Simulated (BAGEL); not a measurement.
**CH5AlClN (SMILES C[NH][AlH][Cl]): HF/STO-3G (density fitting with qzvpp-jkfit)**

Aim: the energy change on altering one bond length of CH5AlClN at HF/STO-3G (density fitting with qzvpp-jkfit), from 2 runs. 

The calculation is run with BAGEL 1.2.2.

### Step 1. The molecule

CH5AlClN: 9 atoms, total charge 0, spin state singlet. SMILES: `C[NH][AlH][Cl]`. The shape is that of a PBE0-D4/def2-TZVP optimisation.

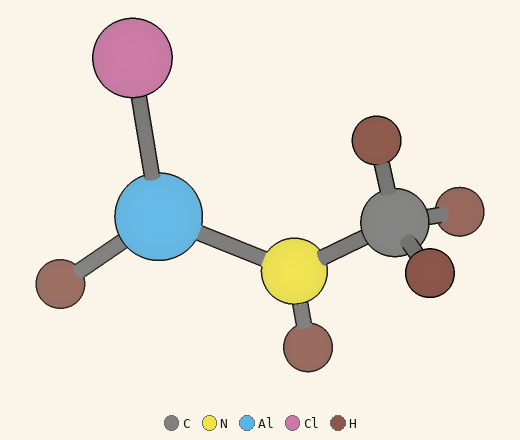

The structure, seen from a chosen angle (carbon grey, nitrogen yellow, aluminium blue, chlorine pink, hydrogen brown).

### Step 2. A single-point energy at HF/STO-3G (density fitting with qzvpp-jkfit)

File hf.json:

```json
{ "bagel": [

{
  "title": "molecule",
  "basis": "sto-3g",
  "df_basis": "qzvpp-jkfit",
  "angstrom": "true",
  "geometry": [
    { "atom": "C", "xyz": [       0.028900,       0.778500,      -1.025000 ] },
    { "atom": "N", "xyz": [       0.123600,      -0.496400,      -0.343900 ] },
    { "atom": "Al", "xyz": [      -0.042100,      -0.867100,       1.366100 ] },
    { "atom": "Cl", "xyz": [      -0.436800,       0.728800,       2.673300 ] },
    { "atom": "H", "xyz": [       0.959000,       1.039800,      -1.542200 ] },
    { "atom": "H", "xyz": [      -0.780900,       0.792500,      -1.763200 ] },
    { "atom": "H", "xyz": [      -0.175600,       1.570200,      -0.301800 ] },
    { "atom": "H", "xyz": [       0.313300,      -1.255600,      -0.982100 ] },
    { "atom": "H", "xyz": [       0.099100,      -2.337000,       1.901900 ] }
  ]
},

{ "title": "hf" },

{ "title": "print", "file": "orbitals.molden", "orbitals": "true" }

]}
```

The run is started by

```
BAGEL_NUM_THREADS=1 BAGEL hf.json > hf.out
```

Log:

```text
* using 1 threads per process

  ===============================================================
  ===============================================================

  *** Geometry ***

  { "atom" : "C", "xyz" : [      0.054613,      1.471152,     -1.936969 ] },
  { "atom" : "N", "xyz" : [      0.233570,     -0.938060,     -0.649877 ] },
  { "atom" : "Al", "xyz" : [     -0.079557,     -1.638582,      2.581555 ] },
  { "atom" : "Cl", "xyz" : [     -0.825432,      1.377232,      5.051805 ] },
  { "atom" : "H", "xyz" : [      1.812247,      1.964937,     -2.914336 ] },
  { "atom" : "H", "xyz" : [     -1.475687,      1.497608,     -3.331965 ] },
  { "atom" : "H", "xyz" : [     -0.331836,      2.967248,     -0.570319 ] },
  { "atom" : "H", "xyz" : [      0.592051,     -2.372740,     -1.855900 ] },
  { "atom" : "H", "xyz" : [      0.187272,     -4.416290,      3.594070 ] },

  Number of auxiliary basis functions:      498

  Since a DF basis is specified, we compute 2- and 3-index integrals:
    o Being stored without compression. Storage requirement is 0.004 GB

  Number of basis functions:       33
  Number of electrons      :       48

    * METHOD: MOLECULE                             0.17

  *** RHF ***

  === Nuclear Repulsion ===
   194.6379180960

      * DIIS with orbital gradients will be used.

  === RHF iteration (sto-3g) ===
      0       -787.71458692          0.01194489           0.02
      1       -787.77390198          0.00311791           0.02
      2       -787.77762078          0.00076335           0.02
      3       -787.77790835          0.00010409           0.02
      4       -787.77791502          0.00002131           0.02
      5       -787.77791530          0.00000454           0.02
      6       -787.77791531          0.00000077           0.02
      7       -787.77791531          0.00000016           0.02
      8       -787.77791531          0.00000005           0.02
      9       -787.77791531          0.00000001           0.02
     10       -787.77791531          0.00000000           0.02
    * SCF iteration converged.

    * Permanent dipole moment:
           (   -0.243573,     0.945466,     0.850831) a.u.

    * METHOD: HF                                   0.34

    * METHOD: PRINT                                0.00

  ===============================================================
```

Wall time 0.78 s (1 thread of Intel Xeon Platinum 8488C (Sapphire Rapids), shared host); peak memory 0.08 GiB.

### Step 3. The distorted shape at the same level

File job.json:

```json
{ "bagel": [

{
  "title": "molecule",
  "basis": "sto-3g",
  "df_basis": "qzvpp-jkfit",
  "angstrom": true,
  "geometry": [
    { "atom": "C", "xyz": [    0.502547,   -1.136608,   -2.593663 ] },
    { "atom": "N", "xyz": [    0.597247,   -2.411508,   -1.912563 ] },
    { "atom": "Al", "xyz": [    0.431547,   -2.782208,   -0.202563 ] },
    { "atom": "Cl", "xyz": [   -0.436800,    0.728800,    2.673300 ] },
    { "atom": "H", "xyz": [    1.432647,   -0.875308,   -3.110863 ] },
    { "atom": "H", "xyz": [   -0.307253,   -1.122608,   -3.331863 ] },
    { "atom": "H", "xyz": [    0.298047,   -0.344908,   -1.870463 ] },
    { "atom": "H", "xyz": [    0.786947,   -3.170708,   -2.550763 ] },
    { "atom": "H", "xyz": [    0.572747,   -4.252108,    0.333237 ] }
  ]
},
{
  "title": "hf"
},
{
  "title": "print",
  "file": "orbitals.molden",
  "orbitals": true
}

]}
```

The run is started by

```
BAGEL_NUM_THREADS=1 BAGEL job.json > job.out
```

Log:

```text
* using 1 threads per process

  ===============================================================
  ===============================================================

  *** Geometry ***

  { "atom" : "C", "xyz" : [      0.949676,     -2.147878,     -4.901313 ] },
  { "atom" : "N", "xyz" : [      1.128633,     -4.557090,     -3.614220 ] },
  { "atom" : "Al", "xyz" : [      0.815506,     -5.257611,     -0.382789 ] },
  { "atom" : "Cl", "xyz" : [     -0.825432,      1.377232,      5.051805 ] },
  { "atom" : "H", "xyz" : [      2.707310,     -1.654092,     -5.878679 ] },
  { "atom" : "H", "xyz" : [     -0.580624,     -2.121422,     -6.296309 ] },
  { "atom" : "H", "xyz" : [      0.563227,     -0.651782,     -3.534663 ] },
  { "atom" : "H", "xyz" : [      1.487114,     -5.991770,     -4.820243 ] },
  { "atom" : "H", "xyz" : [      1.082335,     -8.035320,      0.629727 ] },

  Number of auxiliary basis functions:      498

  Since a DF basis is specified, we compute 2- and 3-index integrals:
    o Being stored without compression. Storage requirement is 0.004 GB

  Number of basis functions:       33
  Number of electrons      :       48

    * METHOD: MOLECULE                             0.17

  *** RHF ***

  === Nuclear Repulsion ===
   147.2490658106

      * DIIS with orbital gradients will be used.

  === RHF iteration (sto-3g) ===
      0       -787.43766995          0.01136245           0.02
      1       -787.48591134          0.00388798           0.02
      2       -787.49339530          0.00111528           0.02
      3       -787.49654296          0.00056711           0.02
      4       -787.49713440          0.00021096           0.02
      5       -787.49717102          0.00004780           0.02
      6       -787.49717323          0.00001310           0.02
      7       -787.49717335          0.00000229           0.02
      8       -787.49717335          0.00000087           0.02
      9       -787.49717335          0.00000062           0.02
     10       -787.49717336          0.00000054           0.02
     11       -787.49717336          0.00000046           0.02
     12       -787.49717336          0.00000029           0.02
     13       -787.49717337          0.00000008           0.02
     14       -787.49717337          0.00000002           0.02
     15       -787.49717337          0.00000001           0.02
    * SCF iteration converged.

    * Permanent dipole moment:
           (   -1.217734,     4.743517,     4.234196) a.u.

    * METHOD: HF                                   0.40

    * METHOD: PRINT                                0.00

  ===============================================================
```

Wall time 0.9 s (1 thread of Intel Xeon Platinum 8488C (Sapphire Rapids), shared host); peak memory 0.08 GiB.

### Step 4. Results

Level: HF/STO-3G (density fitting with qzvpp-jkfit).

| quantity | value |
| --- | --- |
| first shape: total energy | -787.77792 Eh |
| first shape: dipole moment | 3.29 D |
| first shape: HOMO energy | -7.89 eV |
| first shape: LUMO energy | 8.77 eV |
| first shape: HOMO–LUMO gap | 16.66 eV |
| distorted shape: total energy | -787.49717 Eh |
| distorted shape: dipole moment | 16.46 D |
| distorted shape: HOMO energy | -2.96 eV |
| distorted shape: LUMO energy | 0.78 eV |
| distorted shape: HOMO–LUMO gap | 3.74 eV |
| energy change with the Al3–Cl4 bond stretched from 2.100 to 4.621 Å | 7.639 eV |

**Reading.** One bond (distorted shape) is far stretched, which a spin-restricted single reference describes badly; a broken-symmetry solution may lie lower. With the Al3–Cl4 bond stretched from 2.100 to 4.621 Å the energy rises by 7.64 eV (737 kJ/mol). The first shape isn't relaxed at this level, so the change isn't measured from a minimum. A restricted reference can't describe the breaking bond well at this length.
